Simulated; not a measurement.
# Dielectric response of CaF2 (111) films, part 4 of 6

How well do thin fluorite CaF2 (111) films screen a perpendicular field?

Plane-wave DFT, PBE, built-in PAW (the session's first sound run).

So far, equivalent conductor thickness p/(ε₀AE) (Å): step 6 (response with the atoms held, 6 atoms, units 2) 3.75; step 9 (ions relaxed) 6.29; step 14 (9 atoms, units 3) 5.55; step 19 (12 atoms, units 4) 7.34.

### 20. Field on, atoms free, 12 atoms, units 4, field 0.05 V/Å

This step: plane-wave DFT, PBE, built-in PAW.

The same pair of relaxations in the field for this thickness.

File input.yaml:

```yaml
crystal:
  lattice:
    - [3.8608030283, -2.9e-09, 0.0]
    - [-1.9304015116, 3.3435535029, 0.0]
    - [0.0, 0.0, 29.0331636442]
  atoms:
    - { symbol: F, position: [0.6666666667, 0.3333333333, 0.3059510941] }
    - { symbol: Ca, position: [0.3333333333, 0.6666666667, 0.3344904709] }
    - { symbol: F, position: [0.0, 0.0, 0.3624809066] }
    - { symbol: F, position: [0.3333333333, 0.6666666667, 0.4166082631] }
    - { symbol: Ca, position: [0.0, 0.0, 0.4446399191] }
    - { symbol: F, position: [0.6666666667, 0.3333333333, 0.4725080381] }
    - { symbol: F, position: [0.0, 0.0, 0.5274919711] }
    - { symbol: Ca, position: [0.6666666667, 0.3333333333, 0.5553600819] }
    - { symbol: F, position: [0.3333333333, 0.6666666667, 0.5833917325] }
    - { symbol: F, position: [0.6666666667, 0.3333333333, 0.6375190896] }
    - { symbol: Ca, position: [0.3333333333, 0.6666666667, 0.6655095295] }
    - { symbol: F, position: [0.0, 0.0, 0.6940489036] }
kpoints:
  mp_grid: { grid: [12, 12, 1] }
hamiltonian:
  xc: pbe
scf:
  occupations: { method: fixed }
  convergence: { dr2_threshold: 1.0e-10 }
efield:
  axis: 3
  dipole_correction: true
  ramp_position: 0.97
  ramp_width: 0.06
  amplitude: 0.05
relax:
  f_tol: 0.0006
  max_steps: 70
output:
  write_potential: true
  write_density: true
  volumetric_format: npy
```

On the command line:

```console
dft run input.yaml --threads 4 --pin off --max-ram 16384MiB --backend cpu --events-out ev --progress --plain --runs-dir out
```

Numbers of over 12 decimals in the logs are rounded to 6 here.

Output:

```text
[...]
Crystal: 12 atoms, lattice volume = 374.783 Å³
Basis set: ecut = 420 eV, 7381 PW (Γ), exchange–correlation on 54×54×400 points (8 copies of the dense FFT grid, shifted against one another)
Bands: 60, of which v1, the nominal top of the filled ones, is band 48 counted from 1 (47 counted from 0)
Symmetry: 6 space group operations
k-points: 19 of 144 (time reversal used)
[...]
- { symbol: Ca, position: [0, 0, 0.444732] }
    - { symbol: F, position: [0.666667, 0.333333, 0.472476] }
    - { symbol: F, position: [0, 0, 0.527461] }
    - { symbol: Ca, position: [0.666667, 0.333333, 0.555459] }
    - { symbol: F, position: [0.333333, 0.666667, 0.583375] }
    - { symbol: F, position: [0.666667, 0.333333, 0.637498] }
    - { symbol: Ca, position: [0.333333, 0.666667, 0.665611] }
    - { symbol: F, position: [0, 0, 0.693955] }
[key lines of the parts left out:]
SCF converged after 4 iterations
Free energy (F): -13758.675310 eV
Fermi energy:    -3.099401 eV
Dipole field:    D = 0.020682 V/Å  (p = 0.042837 e·Å, saw-weighted, corrected)
```

Wall time 37 s (4 threads of Arm Neoverse V1, shared host); peak memory 0.88 GiB.

No atom moved by 0.005 Å in the relaxation.

The relaxation took 4 steps and lowered the energy by 4.2e-4 eV; the largest force on the free atoms ends at 1.4e-4 eV/Å.

The dipole is 0.0428 e·Å, and the gap on the mesh 6.701 eV.

### 21. Relaxing in the field, 12 atoms, units 4, field -0.05 V/Å

The opposite sign, again from the field-free geometry; the difference of the two cancels what relaxes without a field.

input.yaml, as its differences from that of step 20:

```diff
@@ -30,3 +30,3 @@
   ramp_width: 0.06
-  amplitude: 0.05
+  amplitude: -0.05
 relax:
```

Output:

```text
[...]
Crystal: 12 atoms, lattice volume = 374.783 Å³
Basis set: ecut = 420 eV, 7381 PW (Γ), exchange–correlation on 54×54×400 points (8 copies of the dense FFT grid, shifted against one another)
Bands: 60, of which v1, the nominal top of the filled ones, is band 48 counted from 1 (47 counted from 0)
Symmetry: 6 space group operations
k-points: 19 of 144 (time reversal used)
[...]
- { symbol: Ca, position: [0, 0, 0.444541] }
    - { symbol: F, position: [0.666667, 0.333333, 0.472539] }
    - { symbol: F, position: [0, 0, 0.527524] }
    - { symbol: Ca, position: [0.666667, 0.333333, 0.555268] }
    - { symbol: F, position: [0.333333, 0.666667, 0.583426] }
    - { symbol: F, position: [0.666667, 0.333333, 0.637559] }
    - { symbol: Ca, position: [0.333333, 0.666667, 0.665423] }
    - { symbol: F, position: [0, 0, 0.694158] }
[key lines of the parts left out:]
SCF converged after 4 iterations
Free energy (F): -13758.675310 eV
Fermi energy:    -3.099401 eV
Dipole field:    D = -0.020682 V/Å  (p = -0.042837 e·Å, saw-weighted, corrected)
```

It took 37 s on 4 threads; peak memory 0.88 GiB.

No atom moved by 0.005 Å in the relaxation.

The relaxation took 4 steps and lowered the energy by 4.2e-4 eV; the largest force on the free atoms ends at 1.4e-4 eV/Å.

The dipole is -0.0428 e·Å, and the gap on the mesh 6.701 eV.

### 22. Response with the atoms relaxed, 12 atoms, units 4

This step: plane-wave DFT, PBE, built-in PAW; response to a field along the normal, atoms relaxed.

Local field over the applied field, running mean. From the potentials at -0.05 and 0.05 V/Å; running mean over 3.152 Å, taken twice. Local field over applied field against z:

| z (Å) | local field over applied field |
| --- | --- |
| 4 | 0.996 |
| 5 | 0.988 |
| 6 | 0.934 |
| 7 | 0.793 |
| 8 | 0.508 |
| 9 | 0.288 |
| 10 | 0.0909 |
| 11 | 0.0983 |
| 12 | 0.0863 |
| 13 | 0.111 |
| 14 | 0.114 |
| 15 | 0.114 |
| 16 | 0.112 |
| 17 | 0.0863 |
| 18 | 0.0981 |
| 19 | 0.0907 |
| 20 | 0.279 |
| 21 | 0.500 |
| 22 | 0.783 |
| 23 | 0.934 |
| 24 | 0.987 |

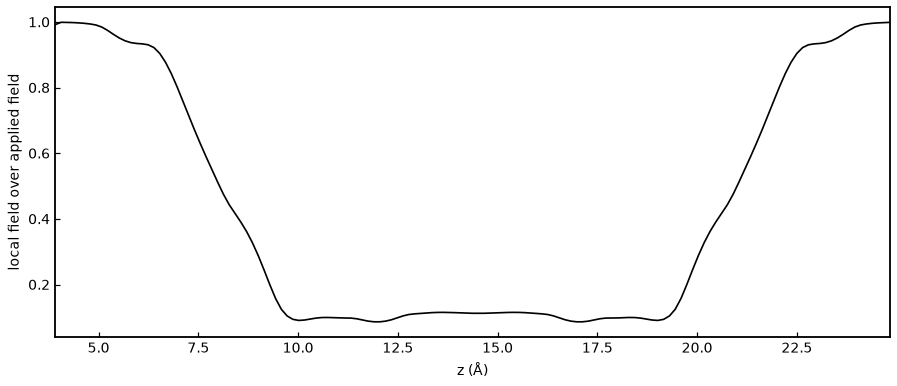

Local field over applied field, plotted against z.

The induced dipole is that of a conductor 12.01 Å thick.

### 23. Relaxation, 15 atoms, units 5

This step: plane-wave DFT, PBE, built-in PAW.

System of this step: CaF2 (111), 5 units. The cell holds 15 atoms: 10 F and 5 Ca. Cell: a = 3.861 Å, b = 3.861 Å, c = 32.185 Å, α = 90.0°, β = 90.0°, γ = 120.0°. It derives from CaF2 (fluorite CaF2). Vacuum lies along c.

The next thickness, treated alike, so that differences show the interior and the faces cancel.

File input.yaml:

```yaml
crystal:
  lattice:
    - [3.86080303, 0.0, 0.0]
    - [-1.93040151, 3.3435535, 0.0]
    - [0.0, 0.0, 32.185496114]
  atoms:
    - { symbol: F, position: [0.66666667, 0.33333333, 0.2796290593] }
    - { symbol: Ca, position: [0.33333333, 0.66666667, 0.3041147193] }
    - { symbol: F, position: [0.0, 0.0, 0.3286003794] }
    - { symbol: F, position: [0.33333333, 0.66666667, 0.3775716996] }
    - { symbol: Ca, position: [0.0, 0.0, 0.4020573597] }
    - { symbol: F, position: [0.66666667, 0.33333333, 0.4265430198] }
    - { symbol: F, position: [0.0, 0.0, 0.4755143399] }
    - { symbol: Ca, position: [0.66666667, 0.33333333, 0.5] }
    - { symbol: F, position: [0.33333333, 0.66666667, 0.5244856601] }
    - { symbol: F, position: [0.66666667, 0.33333333, 0.5734569802] }
    - { symbol: Ca, position: [0.33333333, 0.66666667, 0.5979426403] }
    - { symbol: F, position: [0.0, 0.0, 0.6224283004] }
    - { symbol: F, position: [0.33333333, 0.66666667, 0.6713996206] }
    - { symbol: Ca, position: [0.0, 0.0, 0.6958852807] }
    - { symbol: F, position: [0.66666667, 0.33333333, 0.7203709407] }
kpoints:
  mp_grid: { grid: [12, 12, 1] }
hamiltonian:
  xc: pbe
scf:
  occupations: { method: fixed }
  convergence: { dr2_threshold: 1.0e-09 }
efield:
  axis: 3
  dipole_correction: true
  ramp_position: 0.97
  ramp_width: 0.06
relax:
  f_tol: 0.003
  max_steps: 100
output:
  write_potential: true
  write_density: true
  volumetric_format: npy
```

Output:

```text
[...]
Crystal: 15 atoms, lattice volume = 415.476 Å³
Basis set: ecut = 420 eV, 8195 PW (Γ), exchange–correlation on 54×54×432 points (8 copies of the dense FFT grid, shifted against one another)
Bands: 75, of which v1, the nominal top of the filled ones, is band 60 counted from 1 (59 counted from 0)
Symmetry: 6 space group operations
[...]
- { symbol: F, position: [0.333333, 0.666667, 0.525141] }
    - { symbol: F, position: [0.666667, 0.333333, 0.574700] }
    - { symbol: Ca, position: [0.333333, 0.666667, 0.599849] }
    - { symbol: F, position: [1.4482214047129056e-18, 0, 0.625139] }
    - { symbol: F, position: [0.333333, 0.666667, 0.673964] }
    - { symbol: Ca, position: [1.782261118540966e-18, 0, 0.699221] }
    - { symbol: F, position: [0.666667, 0.333333, 0.724961] }
[key lines of the parts left out:]
SCF converged after 6 iterations
Free energy (F): -17198.482350 eV
Fermi energy:    -2.474342 eV
Dipole field:    D = -0.000000 V/Å  (p = -0.000000 e·Å, saw-weighted, corrected)
Work function:   Φ+ = 8.1474 eV   Φ− = 8.1474 eV
```

Wall time 73 s (4 threads); peak memory 1.1 GiB; 4.8 min of CPU time.

The steps of the relaxation:

| step | energy less that of the first step (eV) | largest force component (eV/Å) |
| --- | --- | --- |
| 1 | 0.0000 | 0.1692 |
| 2 | -0.0218 | 0.0646 |
| 3 | -0.0251 | 0.0250 |
| 4 | -0.0255 | 0.0096 |
| 5 | -0.0255 | 0.0026 |

Forces are held to the 6 operations that the run works with; a distortion that breaks them can't arise in this run.

The atoms that moved most (Å):

| atom | dx | dy | dz | length |
| --- | --- | --- | --- | --- |
| F15 | 0.000 | 0.000 | 0.148 | 0.148 |
| F1 | 0.000 | 0.000 | -0.148 | 0.148 |
| Ca14 | 0.000 | 0.000 | 0.107 | 0.107 |
| Ca2 | 0.000 | 0.000 | -0.107 | 0.107 |
| F12 | 0.000 | 0.000 | 0.087 | 0.087 |
| F4 | 0.000 | 0.000 | -0.087 | 0.087 |
| F13 | 0.000 | 0.000 | 0.083 | 0.083 |
| F3 | 0.000 | 0.000 | -0.083 | 0.083 |

The relaxation took 5 steps and lowered the energy by 0.026 eV; the largest force on the free atoms ends at 0.0026 eV/Å.

The gap is 6.77 eV, with the valence edge 8.15 eV and the conduction edge 1.38 eV under the upper vacuum level.

### 24. The relaxed film, single point, 15 atoms, units 5

The next thickness, treated alike, so that differences show the interior and the faces cancel.

File input.yaml:

```yaml
crystal:
  lattice:
    - [3.8608030283, -2.9e-09, 0.0]
    - [-1.9304015116, 3.3435535029, 0.0]
    - [0.0, 0.0, 32.185496114]
  atoms:
    - { symbol: F, position: [0.6666666667, 0.3333333333, 0.2750386669] }
    - { symbol: Ca, position: [0.3333333333, 0.6666666667, 0.3007793866] }
    - { symbol: F, position: [0.0, 0.0, 0.3260360764] }
    - { symbol: F, position: [0.3333333333, 0.6666666667, 0.374861491] }
    - { symbol: Ca, position: [0.0, 0.0, 0.4001512383] }
    - { symbol: F, position: [0.6666666667, 0.3333333333, 0.4252997343] }
    - { symbol: F, position: [0.0, 0.0, 0.4748585111] }
    - { symbol: Ca, position: [0.6666666667, 0.3333333333, 0.4999999994] }
    - { symbol: F, position: [0.3333333333, 0.6666666667, 0.5251414884] }
    - { symbol: F, position: [0.6666666667, 0.3333333333, 0.5747002659] }
    - { symbol: Ca, position: [0.3333333333, 0.6666666667, 0.5998487615] }
    - { symbol: F, position: [0.0, 0.0, 0.6251385095] }
    - { symbol: F, position: [0.3333333333, 0.6666666667, 0.6739639242] }
    - { symbol: Ca, position: [0.0, 0.0, 0.6992206134] }
    - { symbol: F, position: [0.6666666667, 0.3333333333, 0.7249613331] }
kpoints:
  mp_grid: { grid: [12, 12, 1] }
hamiltonian:
  xc: pbe
scf:
  occupations: { method: fixed }
  convergence: { dr2_threshold: 1.0e-09 }
efield:
  axis: 3
  dipole_correction: true
  ramp_position: 0.97
  ramp_width: 0.06
output:
  eigenvalues: true
  write_potential: true
  write_density: true
  volumetric_format: npy
```

Output:

```text
[...]
Crystal: 15 atoms, lattice volume = 415.476 Å³
Basis set: ecut = 420 eV, 8195 PW (Γ)
Bands: 75, of which v1, the nominal top of the filled ones, is band 60 counted from 1 (59 counted from 0)
Symmetry: 6 space group operations
k-points: 19 of 144 (time reversal used)
[...]
k-point 1: bands = [... 56 lower, -2.7067, -2.7047, -2.6986, -2.6929, 4.4109, 4.4466, 5.1568, 5.7404, ... 11 higher]
  k-point 2: bands = [... 56 lower, -2.7199, -2.7099, -2.6656, -2.6587, 4.7332, 4.7530, 5.5245, 5.9621, ... 11 higher]
  k-point 18: bands = [... 56 lower, -2.7020, -2.7020, -2.5365, -2.5301, 5.9255, 5.9255, 5.9449, 5.9659, ... 11 higher]
[key lines of the parts left out:]
SCF converged after 9 iterations
Free energy (F): -17198.483253 eV
Fermi energy:    -2.474368 eV
Dipole field:    D = -0.000000 V/Å  (p = -0.000000 e·Å, saw-weighted, corrected)
Work function:   Φ+ = 8.1475 eV   Φ− = 8.1474 eV
```

The job ended after 24 s (4 threads; peak memory 1.2 GiB; 96 s of CPU time).

The gap is 6.77 eV, with the valence edge 8.15 eV and the conduction edge 1.38 eV under the upper vacuum level.

### 25. Single point, 15 atoms, units 5, field 0.05 V/Å

input.yaml, as its differences from that of step 24:

```diff
@@ -27,3 +27,3 @@
   occupations: { method: fixed }
-  convergence: { dr2_threshold: 1.0e-09 }
+  convergence: { dr2_threshold: 1.0e-10 }
 efield:
@@ -33,4 +33,4 @@
   ramp_width: 0.06
+  amplitude: 0.05
 output:
-  eigenvalues: true
   write_potential: true
```

Output:

```text
[...]
Crystal: 15 atoms, lattice volume = 415.476 Å³
Basis set: ecut = 420 eV, 8195 PW (Γ)
Bands: 75, of which v1, the nominal top of the filled ones, is band 60 counted from 1 (59 counted from 0)
Symmetry: 6 space group operations
k-points: 19 of 144 (time reversal used)
[...]
k-point 0: bands = [... 56 lower, -2.8250, -2.6094, -2.5548, -2.5548, 4.1200, 4.4947, 5.0131, 5.4958, ... 11 higher]
  k-point 1: bands = [... 56 lower, -2.8253, -2.5910, -2.5636, -2.5596, 4.2325, 4.6148, 5.1442, 5.5961, ... 11 higher]
  k-point 2: bands = [... 56 lower, -2.7987, -2.5930, -2.5902, -2.5146, 4.5404, 4.9383, 5.5081, 5.8789, ... 11 higher]
  k-point 18: bands = [... 56 lower, -2.6740, -2.6249, -2.5743, -2.3869, 5.8473, 5.8842, 5.9629, 6.0615, ... 11 higher]
[key lines of the parts left out:]
SCF converged after 13 iterations
Free energy (F): -17198.484068 eV
Fermi energy:    -2.341415 eV
Dipole field:    D = 0.014192 V/Å  (p = 0.032585 e·Å, saw-weighted, corrected)
```

Wall time 28 s (4 threads); peak memory 1.2 GiB; 1.8 min of CPU time.

The dipole is 0.0326 e·Å, and the gap on the mesh 6.461 eV.

### 26. Atoms held, 15 atoms, units 5, field -0.05 V/Å

input.yaml, as its differences from that of step 25:

```diff
@@ -33,3 +33,3 @@
   ramp_width: 0.06
-  amplitude: 0.05
+  amplitude: -0.05
 output:
```

Output:

```text
[...]
Crystal: 15 atoms, lattice volume = 415.476 Å³
Basis set: ecut = 420 eV, 8195 PW (Γ)
Bands: 75, of which v1, the nominal top of the filled ones, is band 60 counted from 1 (59 counted from 0)
Symmetry: 6 space group operations
k-points: 19 of 144 (time reversal used)
[...]
k-point 0: bands = [... 56 lower, -2.8250, -2.6094, -2.5548, -2.5548, 4.1200, 4.4947, 5.0131, 5.4958, ... 11 higher]
  k-point 1: bands = [... 56 lower, -2.8253, -2.5910, -2.5636, -2.5596, 4.2325, 4.6148, 5.1442, 5.5961, ... 11 higher]
  k-point 2: bands = [... 56 lower, -2.7987, -2.5930, -2.5902, -2.5146, 4.5404, 4.9383, 5.5081, 5.8789, ... 11 higher]
  k-point 18: bands = [... 56 lower, -2.6740, -2.6249, -2.5743, -2.3869, 5.8473, 5.8842, 5.9629, 6.0615, ... 11 higher]
[key lines of the parts left out:]
SCF converged after 13 iterations
Free energy (F): -17198.484068 eV
Fermi energy:    -2.341415 eV
Dipole field:    D = -0.014192 V/Å  (p = -0.032585 e·Å, saw-weighted, corrected)
```

Run time: 28 s. Hardware: 4 threads; peak memory 1.2 GiB; 1.8 min of CPU time.

The dipole is -0.0326 e·Å, and the gap on the mesh 6.461 eV.

### 27. Response with the atoms held, 15 atoms, units 5

This step: plane-wave DFT, PBE, built-in PAW; response to a field along the normal, atoms held.

Local field over the applied field, running mean. From the potentials at -0.05 and 0.05 V/Å; running mean over 3.152 Å, taken twice. Local field over applied field against z:

| z (Å) | local field over applied field |
| --- | --- |
| 4 | 0.984 |
| 5 | 0.992 |
| 6 | 0.955 |
| 7 | 0.860 |
| 8 | 0.714 |
| 9 | 0.567 |
| 10 | 0.475 |
| 11 | 0.440 |
| 12 | 0.438 |
| 13 | 0.440 |
| 14 | 0.441 |
| 15 | 0.442 |
| 16 | 0.442 |
| 17 | 0.442 |
| 18 | 0.442 |
| 19 | 0.440 |
| 20 | 0.438 |
| 21 | 0.439 |
| 22 | 0.465 |
| 23 | 0.545 |
| 24 | 0.684 |
| 25 | 0.835 |
| 26 | 0.942 |
| 27 | 0.989 |
| 28 | 0.998 |

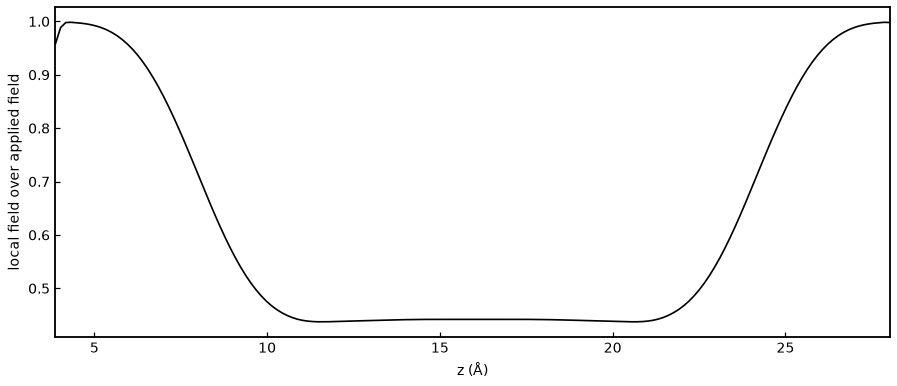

Local field over applied field, plotted against z.

The induced dipole is that of a conductor 9.14 Å thick.

### 28. Field on, atoms free, 15 atoms, units 5, field 0.05 V/Å

This step: plane-wave DFT, PBE, built-in PAW.

The same pair of relaxations in the field for this thickness.

input.yaml, as its differences from that of step 26:

```diff
@@ -33,3 +33,6 @@
   ramp_width: 0.06
-  amplitude: -0.05
+  amplitude: 0.05
+relax:
+  f_tol: 0.0006
+  max_steps: 70
 output:
```

Output:

```text
[...]
Crystal: 15 atoms, lattice volume = 415.476 Å³
Basis set: ecut = 420 eV, 8195 PW (Γ), exchange–correlation on 54×54×432 points (8 copies of the dense FFT grid, shifted against one another)
Bands: 75, of which v1, the nominal top of the filled ones, is band 60 counted from 1 (59 counted from 0)
Symmetry: 6 space group operations
k-points: 19 of 144 (time reversal used)
[...]
- { symbol: Ca, position: [0.666667, 0.333333, 0.500084] }
    - { symbol: F, position: [0.333333, 0.666667, 0.525113] }
    - { symbol: F, position: [0.666667, 0.333333, 0.574669] }
    - { symbol: Ca, position: [0.333333, 0.666667, 0.599933] }
    - { symbol: F, position: [0, 0, 0.625113] }
    - { symbol: F, position: [0.333333, 0.666667, 0.673940] }
    - { symbol: Ca, position: [1.1709406881045494e-19, 0, 0.699297] }
    - { symbol: F, position: [0.666667, 0.333333, 0.724864] }
[key lines of the parts left out:]
SCF converged after 7 iterations
Free energy (F): -17198.483677 eV
Fermi energy:    -2.448620 eV
Dipole field:    D = 0.023104 V/Å  (p = 0.053048 e·Å, saw-weighted, corrected)
```

Elapsed: 50 s, on 4 threads; peak memory 1.1 GiB; 3.3 min of CPU time.

The relaxation took 3 steps and lowered the energy by 5.1e-4 eV; the largest force on the free atoms ends at 4.8e-4 eV/Å.

The dipole is 0.0530 e·Å, and the gap on the mesh 6.693 eV.

### 29. Relaxing in the field, 15 atoms, units 5, field -0.05 V/Å

The opposite sign, again from the field-free geometry; the difference of the two cancels what relaxes without a field.

input.yaml, as its differences from that of step 28:

```diff
@@ -33,3 +33,3 @@
   ramp_width: 0.06
-  amplitude: 0.05
+  amplitude: -0.05
 relax:
```

Output:

```text
[...]
Crystal: 15 atoms, lattice volume = 415.476 Å³
Basis set: ecut = 420 eV, 8195 PW (Γ), exchange–correlation on 54×54×432 points (8 copies of the dense FFT grid, shifted against one another)
Bands: 75, of which v1, the nominal top of the filled ones, is band 60 counted from 1 (59 counted from 0)
Symmetry: 6 space group operations
k-points: 19 of 144 (time reversal used)
[...]
- { symbol: Ca, position: [0.666667, 0.333333, 0.499916] }
    - { symbol: F, position: [0.333333, 0.666667, 0.525173] }
    - { symbol: F, position: [0.666667, 0.333333, 0.574729] }
    - { symbol: Ca, position: [0.333333, 0.666667, 0.599764] }
    - { symbol: F, position: [0, 0, 0.625165] }
    - { symbol: F, position: [0.333333, 0.666667, 0.673996] }
    - { symbol: Ca, position: [-1.3563673725700136e-19, 0, 0.699133] }
    - { symbol: F, position: [0.666667, 0.333333, 0.725053] }
[key lines of the parts left out:]
SCF converged after 7 iterations
Free energy (F): -17198.483677 eV
Fermi energy:    -2.448617 eV
Dipole field:    D = -0.023104 V/Å  (p = -0.053048 e·Å, saw-weighted, corrected)
```

Elapsed: 50 s, on 4 threads; peak memory 1.1 GiB.

The relaxation took 3 steps and lowered the energy by 5.1e-4 eV; the largest force on the free atoms ends at 4.8e-4 eV/Å.

The dipole is -0.0530 e·Å, and the gap on the mesh 6.693 eV.

(Continued in part 5 of 6.)

[Logs are printed without paths, hosts, clocks, repeated set-up lines and the standing remarks that a program may print on its own settings, such as how far it seeks lower states.]

[Hosts, paths, dates, database ids (printed as entryN), source tags and the programs' standing remarks are cut or masked in the printed files.]

[Maps of the electrostatic potential energy from the program leave out the sawtooth potential of an applied field or a dipole correction, so their vacuum need not be flat; planar profiles and work functions include it.]
